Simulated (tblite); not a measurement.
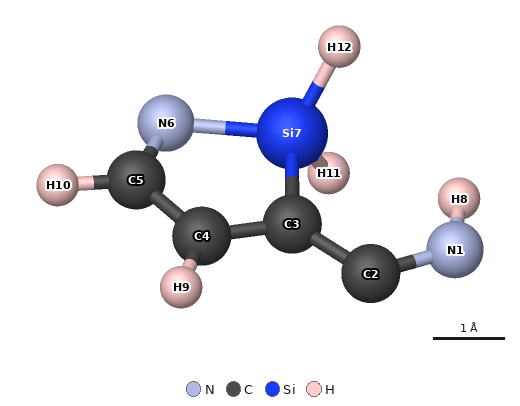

*The structure as given in the input (ball-and-stick view, seen at a tilt; atoms are numbered from 1 in the order of the input).*

**Run report: C₄H₅N₂Si, geometry relaxation (part 1 of 2)**

C₄H₅N₂Si, multiplicity 2, computed with GFN2-xTB geometry optimisation, gas phase (tblite 0.8.0).

It belongs to a series of runs on one base structure; here: H added to N.

What the program printed
```
step      E/eV     max force
  0    -503.69665    5.842
  1    -504.06092    4.959
  2    -504.23812    1.549
  3    -504.30346    1.006
  4    -504.43002    1.329
  5    -504.91054    2.659
  6    -505.05324    2.181
  7    -505.08462    3.751
  8    -505.28554    1.312
  9    -505.36699    1.187
 10    -505.52399    0.822
 11    -505.57665    0.780
 12    -505.60674    0.665
 13    -505.63379    0.630
 14    -505.65583    0.410
 15    -505.66425    0.538
 16    -505.67640    0.278
 17    -505.68784    0.365
 18    -505.69729    0.392
 19    -505.70992    0.316
 20    -505.72360    0.329
 21    -505.73814    0.249
 22    -505.74906    0.268
 23    -505.75838    0.317
 24    -505.76759    0.247
 25    -505.77601    0.240
 26    -505.78437    0.355
 27    -505.79859    0.471
 28    -505.81788    0.712
 29    -505.83882    0.484
 30    -505.85671    0.587
 31    -505.86607    0.211
 32    -505.86857    0.345
 33    -505.87351    0.165
 34    -505.87664    0.163
 35    -505.87845    0.169
 36    -505.87982    0.125
 37    -505.88130    0.102
 38    -505.88291    0.093
 39    -505.88451    0.114
 40    -505.88688    0.164
 41    -505.89038    0.234
 42    -505.89548    0.338
 43    -505.90224    0.374
 44    -505.91938    0.411
 45    -505.92628    1.106
 46    -505.94493    1.013
 47    -505.96120    0.537
 48    -505.97343    0.485
 49    -505.98710    0.673
 50    -505.99671    0.564
 51    -506.01393    0.411
 52    -506.02863    0.306
 53    -506.04098    0.275
 54    -506.04892    0.318
 55    -506.04566    0.778
 56    -506.05425    0.148
 57    -506.05546    0.128
 58    -506.05766    0.082
 59    -506.05842    0.080
 60    -506.05939    0.066
 61    -506.05982    0.053
 62    -506.06012    0.037
 63    -506.06034    0.034
 64    -506.06058    0.039
 65    -506.06081    0.042
 66    -506.06100    0.037
 67    -506.06114    0.033
 68    -506.06125    0.034
 69    -506.06137    0.035
 70    -506.06155    0.040
 71    -506.06174    0.046
 72    -506.06187    0.034
 73    -506.06197    0.039
 74    -506.06209    0.040
 75    -506.06230    0.037
 76    -506.06262    0.041
 77    -506.06292    0.031
 78    -506.06304    0.019
 79    -506.06307    0.017
 80    -506.06310    0.013
 81    -506.06314    0.014
 82    -506.06319    0.020
 83    -506.06324    0.026
 84    -506.06330    0.025
 85    -506.06335    0.020
 86    -506.06339    0.015
 87    -506.06342    0.013
 88    -506.06343    0.017
 89    -506.06346    0.016
 90    -506.06349    0.016
 91    -506.06351    0.014
 92    -506.06353    0.008
```

Trajectory as extended XYZ (Å, eV, eV/Å), 39 of the 93 frames kept, from step=0 to step=92
```
12
Properties=species:S:1:pos:R:3:forces:R:3 step=0 energy=-503.69665
N     2.7219    0.2618   -0.3697   -2.5510  -1.8810  -2.1990
C     1.7648   -0.3574   -1.0274    2.4020   3.2120   4.2480
C     0.4441   -0.2420   -0.4655    1.2120  -0.4230  -1.1240
C    -0.6691   -0.7646   -0.9473   -0.2060  -2.1170  -2.7360
C    -1.8648   -0.5194   -0.2308   -1.7730  -0.4510  -0.3520
N    -1.8269    0.2091    0.8042    0.9930   0.6820   0.7530
Si   -0.1201    0.6966    1.0348   -0.8810   0.4520   1.5400
H     2.4595    0.8057    0.4866    0.4910  -0.5540  -0.9020
H    -0.6184   -1.4021   -1.8604   -0.4330   0.4520   0.6550
H    -2.8569   -0.9352   -0.5650    1.0030   0.3530   0.2880
H     0.1051    2.1134    0.8551   -0.0870   0.2370  -0.0250
H     0.4620    0.1334    2.2592   -0.1700   0.0390  -0.1470
12
Properties=species:S:1:pos:R:3:forces:R:3 step=2 energy=-504.23812
N     2.7153    0.2523   -0.3848    0.0140  -0.2700  -0.4550
C     1.7713   -0.3157   -0.9637    0.4780   0.8390   1.2110
C     0.4496   -0.2562   -0.4920   -0.7000  -0.1240  -0.0920
C    -0.6682   -0.7981   -0.9892   -0.4440  -0.1440   0.0800
C    -1.8886   -0.5222   -0.2329    0.6480   0.1700  -0.0370
N    -1.8061    0.2173    0.8115    0.2430  -0.1370  -0.2210
Si   -0.1390    0.7049    1.0650   -0.2660   0.1000   0.2420
H     2.4748    0.7927    0.4643    0.5470  -0.0770  -0.2640
H    -0.6293   -1.4001   -1.8573   -0.3840  -0.5240  -0.7200
H    -2.8398   -0.9288   -0.5593    0.0150   0.0630   0.0990
H     0.1027    2.1194    0.8549   -0.0940   0.1470   0.0260
H     0.4583    0.1338    2.2575   -0.0570  -0.0430   0.1280
12
Properties=species:S:1:pos:R:3:forces:R:3 step=5 energy=-504.91054
N     2.8333    0.2617   -0.4138   -2.0160  -1.2600  -1.1920
C     1.6920   -0.1852   -0.7233   -0.6790   0.8430   1.2280
C     0.3841   -0.2815   -0.5349    2.3230  -0.4920  -1.0810
C    -0.7521   -0.8878   -1.0601    0.9340   0.3530  -0.0930
C    -1.8299   -0.5300   -0.2814   -1.3160  -0.5080  -0.0870
N    -1.7397    0.2200    0.8069   -1.0240  -0.5350  -0.5580
Si   -0.2063    0.7359    1.1366    1.0040   0.5210   0.0010
H     2.6319    0.7815    0.4018    1.0910   0.8470   0.9190
H    -0.7312   -1.4926   -1.9798   -0.2140   0.4210   0.7610
H    -2.8069   -0.9015   -0.5266   -0.4650  -0.0630  -0.0430
H     0.0810    2.1535    0.8622    0.1560  -0.2250   0.1280
H     0.4449    0.1254    2.2863    0.2040   0.0970   0.0170
12
Properties=species:S:1:pos:R:3:forces:R:3 step=7 energy=-505.08462
N     2.7782    0.2366   -0.4336    2.8780   1.7140   1.6890
C     1.6824   -0.1604   -0.6900   -2.8840  -0.7690  -0.3390
C     0.4176   -0.3045   -0.5690   -0.3690  -0.1300   0.0070
C    -0.7183   -0.8776   -1.0649   -1.4410   0.1250   0.4020
C    -1.8635   -0.5445   -0.2838    1.0410  -0.6260  -1.0520
N    -1.7685    0.1998    0.7838    1.0930   0.7420   0.7180
Si   -0.1779    0.7533    1.1378   -1.3460  -0.9170  -0.7130
H     2.6934    0.8078    0.4244    1.3410  -0.2600  -0.7550
H    -0.7479   -1.4851   -1.9620   -0.0410   0.1270   0.2450
H    -2.8291   -0.9046   -0.5278   -0.7280  -0.3160  -0.2820
H     0.0842    2.1498    0.8686    0.2420   0.2020   0.0520
H     0.4507    0.1286    2.2905    0.2140   0.1070   0.0290
12
Properties=species:S:1:pos:R:3:forces:R:3 step=10 energy=-505.52399
N     2.7969    0.2569   -0.4117   -0.4360   0.3130   0.6220
C     1.6086   -0.0524   -0.5083    0.1340  -0.1730  -0.3720
C     0.3823   -0.3657   -0.6395    0.5620   0.3390   0.3710
C    -0.7814   -0.9064   -1.1019    0.0590  -0.0070   0.0010
C    -1.8763   -0.5861   -0.3252   -0.7510   0.1120   0.2790
N    -1.7428    0.1806    0.7461   -0.5570  -0.0220   0.1420
Si   -0.2259    0.7457    1.1406    0.3940  -0.0260  -0.0950
H     3.0066    0.8437    0.3908    0.5280  -0.1620  -0.3800
H    -0.8346   -1.5132   -1.9791    0.0260  -0.1860  -0.2660
H    -2.8878   -0.9161   -0.5335    0.1210  -0.0870  -0.1290
H     0.0934    2.1653    0.8922    0.0100  -0.3250   0.1170
H     0.4620    0.1469    2.3035   -0.0880   0.2240  -0.2890
12
Properties=species:S:1:pos:R:3:forces:R:3 step=12 energy=-505.60674
N     2.7775    0.2784   -0.3721    0.0400  -0.1100  -0.1520
C     1.6070   -0.0436   -0.5027    0.0750  -0.0110  -0.0720
C     0.3837   -0.3714   -0.6389   -0.0270   0.3890   0.5390
C    -0.7942   -0.8974   -1.0958   -0.0810  -0.1800  -0.0870
C    -1.9131   -0.5947   -0.3221    0.2310   0.2290   0.0740
N    -1.7649    0.1763    0.7438   -0.3500   0.0780   0.2670
Si   -0.2232    0.7285    1.1179   -0.0450  -0.0760  -0.1750
H     3.1148    0.8522    0.3739    0.1980   0.0520   0.0240
H    -0.8423   -1.5127   -1.9724    0.0080  -0.1250  -0.2030
H    -2.9133   -0.9317   -0.5498    0.0380  -0.0740  -0.0730
H     0.1033    2.1496    0.9042   -0.0280  -0.2660   0.0430
H     0.4660    0.1658    2.2881   -0.0600   0.0930  -0.1860
12
Properties=species:S:1:pos:R:3:forces:R:3 step=15 energy=-505.66425
N     2.7781    0.2852   -0.3573   -0.1740  -0.3110  -0.4030
C     1.6247   -0.0575   -0.5367   -0.0540   0.1070   0.2010
C     0.3659   -0.3318   -0.5758    0.0410   0.1200   0.1200
C    -0.7947   -0.8957   -1.0844    0.0690   0.1240   0.1670
C    -1.9225   -0.5777   -0.3109    0.1130  -0.1090  -0.1510
N    -1.8112    0.1832    0.7699   -0.0090  -0.1440  -0.2340
Si   -0.2302    0.7025    1.0808   -0.2420  -0.0260   0.0660
H     3.1595    0.8547    0.3646    0.1380   0.0490   0.0270
H    -0.8293   -1.5142   -1.9768    0.0500   0.1880   0.2620
H    -2.9097   -0.9455   -0.5665    0.0680   0.0380   0.0200
H     0.1078    2.1118    0.9109   -0.0140   0.0410  -0.0700
H     0.4628    0.1842    2.2562    0.0130  -0.0770  -0.0040
12
Properties=species:S:1:pos:R:3:forces:R:3 step=17 energy=-505.68784
N     2.7826    0.2723   -0.3768   -0.0120   0.0340   0.0510
C     1.6184   -0.0490   -0.5205    0.1060   0.0530   0.0650
C     0.3606   -0.3153   -0.5553    0.0570  -0.0060  -0.0250
C    -0.7849   -0.8930   -1.0777    0.0900   0.1520   0.1350
C    -1.9143   -0.5817   -0.3215   -0.1050  -0.0660   0.0170
N    -1.8200    0.1746    0.7594   -0.0940   0.0220   0.0230
Si   -0.2494    0.7014    1.0850   -0.0070   0.1090   0.1800
H     3.1695    0.8486    0.3525    0.0290  -0.2020  -0.3030
H    -0.8278   -1.5051   -1.9648    0.1620   0.0520   0.0490
H    -2.8994   -0.9425   -0.5652   -0.1230  -0.0980  -0.1320
H     0.1046    2.1094    0.9064   -0.0580  -0.0020  -0.0380
H     0.4614    0.1797    2.2525   -0.0450  -0.0480  -0.0220
12
Properties=species:S:1:pos:R:3:forces:R:3 step=19 energy=-505.70992
N     2.7860    0.2631   -0.3894    0.1150   0.0630   0.0580
C     1.6153   -0.0338   -0.4967    0.1200  -0.0210  -0.0590
C     0.3568   -0.2917   -0.5237    0.0490  -0.0520  -0.0670
C    -0.7727   -0.8790   -1.0603   -0.1140   0.0150   0.0040
C    -1.9212   -0.5915   -0.3308   -0.0750   0.0910   0.1920
N    -1.8475    0.1657    0.7508   -0.0620   0.1370   0.2070
Si   -0.2791    0.6997    1.0926   -0.0420   0.1460   0.1790
H     3.2239    0.8320    0.3127    0.0360  -0.1530  -0.2320
H    -0.8137   -1.4881   -1.9424    0.2630  -0.0720  -0.1600
H    -2.9032   -0.9528   -0.5808   -0.1060  -0.1470  -0.1940
H     0.0992    2.0988    0.9020   -0.1110   0.0570  -0.0050
H     0.4574    0.1768    2.2399   -0.0740  -0.0640   0.0780
12
Properties=species:S:1:pos:R:3:forces:R:3 step=22 energy=-505.74906
N     2.8024    0.2421   -0.4204   -0.0580  -0.1340  -0.1710
C     1.6208   -0.0128   -0.4654   -0.0970  -0.1110  -0.1580
C     0.3544   -0.2504   -0.4674   -0.0550  -0.0660  -0.0430
C    -0.7641   -0.8506   -1.0253   -0.0690  -0.0750  -0.0670
C    -1.9445   -0.5971   -0.3250    0.0560   0.0940   0.0280
N    -1.9109    0.1658    0.7620    0.0070  -0.0110   0.0270
Si   -0.3470    0.7126    1.1291    0.0120  -0.0170  -0.0370
H     3.3396    0.7869    0.2134    0.1580   0.0660   0.0520
H    -0.7448   -1.4601   -1.9155    0.1340   0.0290   0.0070
H    -2.9114   -0.9887   -0.6344    0.2300   0.0620   0.0530
H     0.0701    2.0899    0.8935   -0.1740   0.1810   0.0950
H     0.4367    0.1616    2.2293   -0.1430  -0.0180   0.2130
12
Properties=species:S:1:pos:R:3:forces:R:3 step=24 energy=-505.76759
N     2.8083    0.2223   -0.4492   -0.0330  -0.0370  -0.0370
C     1.6225   -0.0192   -0.4748   -0.0870  -0.0510  -0.0740
C     0.3517   -0.2389   -0.4497   -0.0140  -0.0050   0.0310
C    -0.7634   -0.8430   -1.0142    0.1340   0.0280   0.0100
C    -1.9458   -0.5887   -0.3163    0.0700  -0.0400  -0.1220
N    -1.9320    0.1706    0.7757    0.1200  -0.1020  -0.1580
Si   -0.3702    0.7230    1.1492    0.1350  -0.0620  -0.1010
H     3.3677    0.7657    0.1738    0.0400  -0.0500  -0.0840
H    -0.6961   -1.4479   -1.9090   -0.0800   0.0650   0.1180
H    -2.8939   -0.9986   -0.6531    0.0910   0.1030   0.1380
H     0.0393    2.1047    0.8952   -0.1800   0.0730   0.1520
H     0.4132    0.1493    2.2463   -0.1960   0.0770   0.1270
12
Properties=species:S:1:pos:R:3:forces:R:3 step=27 energy=-505.79859
N     2.8111    0.1858   -0.5001    0.2070   0.1970   0.2320
C     1.6215   -0.0344   -0.4989    0.2120   0.0930   0.0800
C     0.3495   -0.2227   -0.4205    0.1860   0.0590   0.0350
C    -0.7450   -0.8326   -1.0024    0.0840   0.0200  -0.0430
C    -1.9289   -0.5816   -0.3217   -0.0470  -0.0520   0.0410
N    -1.9326    0.1653    0.7731    0.1260   0.0150  -0.0540
Si   -0.3778    0.7297    1.1604    0.0750   0.0420   0.0240
H     3.3944    0.7309    0.1142   -0.1550  -0.2700  -0.3530
H    -0.6459   -1.4275   -1.8910   -0.1350  -0.0990  -0.1070
H    -2.8617   -0.9958   -0.6555   -0.2930  -0.0600  -0.0350
H    -0.0325    2.1376    0.9230   -0.1120  -0.0850   0.1590
H     0.3490    0.1447    2.2935   -0.1490   0.1400   0.0210
12
Properties=species:S:1:pos:R:3:forces:R:3 step=29 energy=-505.83882
N     2.8278    0.1379   -0.5678    0.3350   0.2190   0.2450
C     1.6354   -0.0283   -0.4971    0.1610   0.1090   0.1380
C     0.3597   -0.1845   -0.3599    0.3100  -0.0240  -0.1820
C    -0.7092   -0.8088   -0.9815   -0.0220  -0.0730  -0.1200
C    -1.9167   -0.5867   -0.3364   -0.0820   0.0170   0.1840
N    -1.9386    0.1522    0.7574   -0.1360   0.0880   0.0960
Si   -0.4021    0.7411    1.1815   -0.1080   0.1030   0.1370
H     3.5051    0.6539   -0.0318   -0.2300  -0.2610  -0.3360
H    -0.5820   -1.4006   -1.8649   -0.0530  -0.1460  -0.2160
H    -2.8489   -1.0056   -0.6739   -0.1420  -0.0680  -0.1000
H    -0.1597    2.1742    0.9853   -0.0030  -0.0990   0.1260
H     0.2305    0.1545    2.3632   -0.0310   0.1340   0.0270
12
Properties=species:S:1:pos:R:3:forces:R:3 step=31 energy=-505.86607
N     2.8481    0.1171   -0.5984    0.0570  -0.0330  -0.0080
C     1.6576   -0.0098   -0.4759   -0.1340  -0.0100   0.0300
C     0.3788   -0.1656   -0.3367   -0.0160  -0.0530  -0.1550
C    -0.6900   -0.7990   -0.9765    0.0100  -0.0130   0.0280
C    -1.9153   -0.5929   -0.3392    0.0790   0.0280   0.0490
N    -1.9489    0.1488    0.7519   -0.2110  -0.0130   0.0000
Si   -0.4254    0.7534    1.2029   -0.1340  -0.0940  -0.0540
H     3.5854    0.5974   -0.1398    0.1010   0.0320  -0.0270
H    -0.5524   -1.3955   -1.8641   -0.0480   0.0100  -0.0020
H    -2.8524   -1.0162   -0.6914    0.1970   0.0450   0.0000
H    -0.2390    2.1914    1.0331    0.0600  -0.0030   0.0870
H     0.1548    0.1702    2.4082    0.0380   0.1050   0.0530
12
Properties=species:S:1:pos:R:3:forces:R:3 step=34 energy=-505.87664
N     2.8556    0.1093   -0.6047    0.0120  -0.0390   0.0150
C     1.6657    0.0007   -0.4627   -0.1490  -0.0480  -0.0460
C     0.3843   -0.1569   -0.3323   -0.0260   0.0250   0.0170
C    -0.6822   -0.7963   -0.9713    0.0290   0.0140   0.0290
C    -1.9111   -0.5942   -0.3387    0.0340  -0.0120  -0.0420
N    -1.9741    0.1458    0.7503    0.0070   0.0000  -0.0060
Si   -0.4503    0.7493    1.2062   -0.0180   0.0100   0.0340
H     3.6292    0.5740   -0.1910    0.0180   0.0270  -0.0200
H    -0.5460   -1.3911   -1.8612   -0.0400   0.0210   0.0250
H    -2.8386   -1.0195   -0.7018    0.0770  -0.0330  -0.0630
H    -0.2621    2.1920    1.0575    0.0420  -0.0440   0.0550
H     0.1305    0.1860    2.4237    0.0140   0.0790   0.0020
12
Properties=species:S:1:pos:R:3:forces:R:3 step=36 energy=-505.87982
N     2.8576    0.0963   -0.6152    0.0460  -0.0280   0.0470
C     1.6683    0.0017   -0.4631   -0.0510   0.0010  -0.0170
C     0.3869   -0.1440   -0.3194   -0.0230   0.0360   0.0760
C    -0.6714   -0.7893   -0.9615   -0.0340  -0.0100  -0.0330
C    -1.9052   -0.5949   -0.3409   -0.0320   0.0010  -0.0070
N    -1.9904    0.1430    0.7480    0.0950   0.0040  -0.0090
Si   -0.4699    0.7488    1.2131    0.0290   0.0590   0.0720
H     3.6522    0.5545   -0.2322   -0.0610   0.0030  -0.0500
H    -0.5334   -1.3810   -1.8512   -0.0080  -0.0160  -0.0250
H    -2.8230   -1.0250   -0.7146   -0.0080  -0.0760  -0.0990
H    -0.2811    2.1918    1.0755    0.0340  -0.0220   0.0350
H     0.1104    0.1975    2.4355    0.0130   0.0470   0.0100
12
Properties=species:S:1:pos:R:3:forces:R:3 step=39 energy=-505.88451
N     2.8576    0.0701   -0.6238    0.0140  -0.0990   0.0550
C     1.6677    0.0028   -0.4682    0.0440   0.0690   0.0400
C     0.3878   -0.1279   -0.2989   -0.0780  -0.0370   0.0080
C    -0.6606   -0.7804   -0.9541    0.0040   0.0180  -0.0370
C    -1.9002   -0.5960   -0.3457   -0.0210  -0.0090  -0.0150
N    -1.9940    0.1398    0.7432   -0.0630  -0.0150   0.0120
Si   -0.4854    0.7559    1.2310    0.0350  -0.0530  -0.0620
H     3.6691    0.5334   -0.2889   -0.0380   0.0570  -0.0550
H    -0.5182   -1.3712   -1.8435    0.0360  -0.0080  -0.0280
H    -2.8036   -1.0410   -0.7422   -0.0090   0.0000   0.0080
H    -0.3032    2.1951    1.1058    0.0360   0.0890   0.0020
H     0.0842    0.2185    2.4592    0.0390  -0.0130   0.0710
12
Properties=species:S:1:pos:R:3:forces:R:3 step=41 energy=-505.89038
N     2.8548    0.0358   -0.6053   -0.0080  -0.1900   0.1360
C     1.6610    0.0127   -0.4682    0.0820   0.0600   0.0060
C     0.3817   -0.1236   -0.2894    0.0220  -0.0420  -0.0350
C    -0.6583   -0.7756   -0.9596    0.0410   0.0520  -0.0030
C    -1.8992   -0.5985   -0.3525    0.0110  -0.0020  -0.0150
N    -1.9943    0.1355    0.7382   -0.1220  -0.0460  -0.0080
Si   -0.4888    0.7577    1.2415   -0.0170  -0.0790  -0.0850
H     3.6694    0.5348   -0.3366   -0.0420   0.1380  -0.0990
H    -0.5192   -1.3706   -1.8481    0.0850   0.0380   0.0040
H    -2.7854   -1.0605   -0.7731   -0.0460   0.0990   0.1550
H    -0.2993    2.2020    1.1397    0.0000   0.0240  -0.0490
H     0.0788    0.2497    2.4874   -0.0040  -0.0520  -0.0060
12
Properties=species:S:1:pos:R:3:forces:R:3 step=44 energy=-505.91938
N     2.8541   -0.0572   -0.5189    0.1180   0.1270   0.3730
C     1.6519    0.0385   -0.4701   -0.0070  -0.2100  -0.0580
C     0.3719   -0.1269   -0.2824    0.3110   0.0710  -0.0630
C    -0.6584   -0.7605   -0.9793   -0.0420  -0.0050   0.0260
C    -1.9035   -0.6039   -0.3652    0.1000   0.0940   0.0450
N    -2.0113    0.1223    0.7314    0.1990  -0.0320  -0.0570
Si   -0.4888    0.7457    1.2430   -0.1180   0.1130   0.1430
H     3.6141    0.5894   -0.4082   -0.1960  -0.0310  -0.2770
H    -0.5171   -1.3672   -1.8620    0.0950   0.1220   0.0440
H    -2.7709   -1.0838   -0.8059   -0.1100   0.1560   0.2490
H    -0.2483    2.2076    1.1736   -0.1550  -0.3190  -0.1320
H     0.1075    0.2953    2.5179   -0.1950  -0.0870  -0.2910
12
Properties=species:S:1:pos:R:3:forces:R:3 step=46 energy=-505.94493
N     2.8749   -0.1233   -0.4885    0.3980   0.8750   0.3200
C     1.6747    0.0413   -0.4748   -0.1910  -0.4440   0.0560
C     0.3931   -0.1142   -0.2651    0.0620   0.1040  -0.0360
C    -0.6402   -0.7372   -0.9740   -0.0890  -0.0800   0.0260
C    -1.8982   -0.6027   -0.3674    0.1170   0.1280   0.0240
N    -2.0331    0.1112    0.7284    0.5270   0.1250   0.0790
Si   -0.5084    0.7399    1.2438   -0.0500   0.2200   0.2290
H     3.5929    0.6053   -0.4865   -0.4100  -0.5680  -0.2670
H    -0.4624   -1.3408   -1.8512   -0.0420   0.0840  -0.0130
H    -2.7876   -1.0654   -0.7761    0.0320  -0.0150  -0.0380
H    -0.2793    2.2062    1.1660   -0.1600  -0.3730  -0.1020
H     0.0749    0.2788    2.5192   -0.1950  -0.0570  -0.2780
12
Properties=species:S:1:pos:R:3:forces:R:3 step=48 energy=-505.97343
N     2.8739   -0.0951   -0.5136    0.2690   0.1980   0.3520
C     1.6744    0.0271   -0.4754   -0.2170  -0.1750   0.0270
C     0.3948   -0.1101   -0.2653   -0.0620   0.0130  -0.0300
C    -0.6393   -0.7428   -0.9674    0.0010  -0.0090   0.0080
C    -1.8931   -0.5981   -0.3640    0.0450   0.0460  -0.0040
N    -2.0146    0.1177    0.7312    0.1230   0.0710   0.0810
Si   -0.5073    0.7483    1.2492    0.0470   0.0390   0.0300
H     3.6133    0.5841   -0.4760   -0.1010  -0.0690  -0.2790
H    -0.4641   -1.3403   -1.8479   -0.0260   0.0480  -0.0280
H    -2.7860   -1.0599   -0.7698    0.0580   0.0180  -0.0060
H    -0.3051    2.1992    1.1618   -0.0710  -0.0860  -0.0890
H     0.0543    0.2690    2.5113   -0.0650  -0.0930  -0.0610
```

The GFN2-xTB geometry optimisation behind this (12 atoms in its input) needed 0.55 s (wall time) on one thread of Arm Neoverse V1, with a peak memory of 0.18 GiB. The host was shared with other jobs.
